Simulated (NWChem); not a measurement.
**Single-point calculation, with input and output: SiH₂**

System: SiH₂.
Method: B97-D/3-21G, RKS, dispersion own D2 (NWChem 7.3.0).

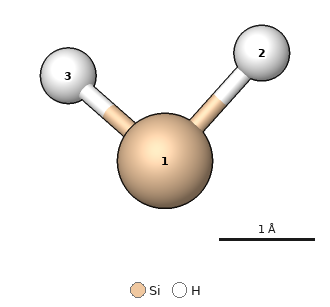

**Figure 1.** The input geometry (ball-and-stick view, seen at a tilt; atoms are numbered from 1 in the order of the input). Bond lengths as drawn: H–Si 1.53 Å.

Input
```
start h2si
title "H2Si"
memory total 2200 mb
geometry noautosym nocenter noautoz
Si      -1.527630      -4.813580      -2.356140
H       -1.735100      -3.978670      -3.615790
H       -1.308910      -3.556080      -1.520820
end
basis spherical bse
* library 3-21G
end
dft
xc becke97-d
mult 1
grid fine
convergence energy 1e-08
maxiter 100
mulliken
print low
end
task dft energy
```

Run as:
```bash
nwchem h2si.nw > h2si.out
```

The program's output
```
Northwest Computational Chemistry Package (NWChem) 7.3.0
             --------------------------------------------------------

           Job information
           ---------------

    nwchem branch   = 7.3.0
    use scalapack   = T
    input           = h2si.nw
    prefix          = h2si.
    data base       = ./h2si.db
    status          = startup
    nproc           =        1

           Memory information
           ------------------

    heap     =     72089594 doubles =      550.0 Mbytes
    stack    =     72089599 doubles =      550.0 Mbytes
    global   =    144179200 doubles =     1100.0 Mbytes (distinct from heap & stack)
    total    =    288358393 doubles =     2200.0 Mbytes
    verify   = yes
    hardfail = no

           Directory information
           ---------------------

  0 permanent = .
  0 scratch   = .

                                NWChem Input Module
                                -------------------

                                       H2Si
                                       ----

 Scaling coordinates for geometry "geometry" by  1.889725989
 (inverse scale =  0.529177249)

                             Geometry "geometry" -> ""
                             -------------------------

 Output coordinates in angstroms (scale by  1.889725989 to convert to a.u.)

  No.       Tag          Charge          X              Y              Z
 ---- ---------------- ---------- -------------- -------------- --------------
    1 Si                  14.0000    -1.52763000    -4.81358000    -2.35614000
    2 H                    1.0000    -1.73510000    -3.97867000    -3.61579000
    3 H                    1.0000    -1.30891000    -3.55608000    -1.52082000

      Atomic Mass
      -----------

      Si                27.976930
      H                  1.007825

 Effective nuclear repulsion energy (a.u.)       9.9562664672

            Nuclear Dipole moment (a.u.)
            ----------------------------
        X                 Y               Z
 ---------------- ---------------- ----------------
   -46.1675743736  -141.5874740300   -72.0412112805

            XYZ format geometry
            -------------------
     3
 geometry
 Si                   -1.52763000    -4.81358000    -2.35614000
 H                    -1.73510000    -3.97867000    -3.61579000
 H                    -1.30891000    -3.55608000    -1.52082000

 ==============================================================================
                                internuclear distances
 ------------------------------------------------------------------------------
       center one      |      center two      | atomic units |  angstroms
 ------------------------------------------------------------------------------
    2 H                |   1 Si               |     2.88258  |     1.52540
    3 H                |   1 Si               |     2.88262  |     1.52542
 ------------------------------------------------------------------------------
                         number of included internuclear distances:          2
 ==============================================================================

 ==============================================================================
                                 internuclear angles
 ------------------------------------------------------------------------------
        center 1       |       center 2       |       center 3       |  degrees
 ------------------------------------------------------------------------------
    2 H                |   1 Si               |   3 H                |    91.17
 ------------------------------------------------------------------------------
                            number of included internuclear angles:          1
 ==============================================================================

 Summary of "ao basis" -> "" (spherical)
 ------------------------------------------------------------------------------
       Tag                 Description            Shells   Functions and Types
 ---------------- ------------------------------  ------  ---------------------
 *                           3-21G                    on all atoms

                                 NWChem DFT Module
                                 -----------------

                                       H2Si

                      Basis "ao basis" -> "ao basis" (spherical)
                      -----
  [basis functions not shown]

 Summary of "ao basis" -> "ao basis" (spherical)
 ------------------------------------------------------------------------------
       Tag                 Description            Shells   Functions and Types
 ---------------- ------------------------------  ------  ---------------------
 Si                          3-21G                   7       13   4s3p
 H                           3-21G                   2        2   2s

  Caching 1-el integrals
   Time after variat. SCF:      0.1

     ---------------------------------------------
      Total Density - Mulliken Population Analysis
     ---------------------------------------------

    Atom       Charge   Shell Charges
 -----------   ------   -------------------------------------------------------
    1 Si  14    13.60   2.00  1.98  5.86  0.83  1.03  0.99  0.92
    2 H    1     1.20   0.41  0.79
    3 H    1     1.20   0.41  0.79
   Time prior to 1st pass:      0.1

           Memory utilization after 1st SCF pass:
           Heap Space remaining (MW):       37.70            37697986
          Stack Space remaining (MW):       72.09            72089356

   convergence    iter        energy       DeltaE   RMS-Dens  Diis-err    time
 ---------------- ----- ----------------- --------- --------- ---------  ------
 d= 0,ls=0.0,diis     1   -289.0540192994 -2.99D+02  2.15D-02  5.85D-02     0.3
 d= 0,ls=0.0,diis     2   -289.0616408043 -7.62D-03  1.32D-02  1.02D-02     0.5
 d= 0,ls=0.0,diis     3   -289.0635757726 -1.93D-03  4.59D-03  2.45D-03     0.8
 d= 0,ls=0.0,diis     4   -289.0641195950 -5.44D-04  5.68D-04  2.28D-05     1.0
 d= 0,ls=0.0,diis     5   -289.0641263548 -6.76D-06  3.82D-05  1.59D-07     1.3
 d= 0,ls=0.0,diis     6   -289.0641263987 -4.39D-08  6.99D-07  5.72D-11     1.5
 d= 0,ls=0.0,diis     7   -289.0641263987 -1.63D-11  5.55D-08  1.38D-13     1.6

         Total DFT energy =     -289.064126398669
      One electron energy =     -420.033120667420
           Coulomb energy =      142.550250534494
    Exchange-Corr. energy =      -21.536977901421
 Nuclear repulsion energy =        9.956266467208

    Dispersion correction =       -0.000544831530

 Numeric. integr. density =       16.000000278161

     Total iterative time =      1.6s

     ---------------------------------------------
      Total Density - Mulliken Population Analysis
     ---------------------------------------------

    Atom       Charge   Shell Charges
 -----------   ------   -------------------------------------------------------
    1 Si  14    13.71   2.00  1.98  5.85  0.87  1.25  1.00  0.77
    2 H    1     1.14   0.44  0.70
    3 H    1     1.14   0.44  0.70

     -------------------------------------------
      Total Density - Lowdin Population Analysis
     -------------------------------------------

    Atom       Charge   Shell Charges
 -----------   ------   -------------------------------------------------------
    1 Si  14    13.80   2.00  1.97  5.77  0.84  1.24  0.88  1.09
    2 H    1     1.10   0.46  0.64
    3 H    1     1.10   0.46  0.64

 Task  times  cpu:        1.6s     wall:        1.6s
 Total times  cpu:        1.7s     wall:        1.7s
```

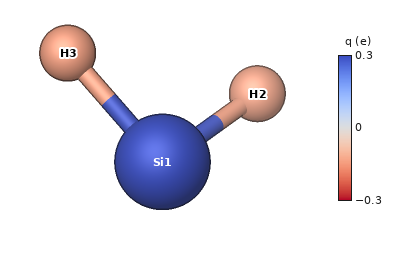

**Figure 2.** Mulliken charges, as the colour of each atom (ball-and-stick view, seen at a tilt; atoms are numbered from 1 in the order of the input). By element: Si +0.29 and H −0.14 e.

Results in brief

```csv
quantity,value
outcome,converged
total energy,−289.064126 hartree
dispersion energy,−0.000545 hartree
hardware,"1 thread of AMD EPYC (Zen 3), 16 GiB of memory available, shared host"
wall time,2.6 s
peak memory,0.1 GiB
```
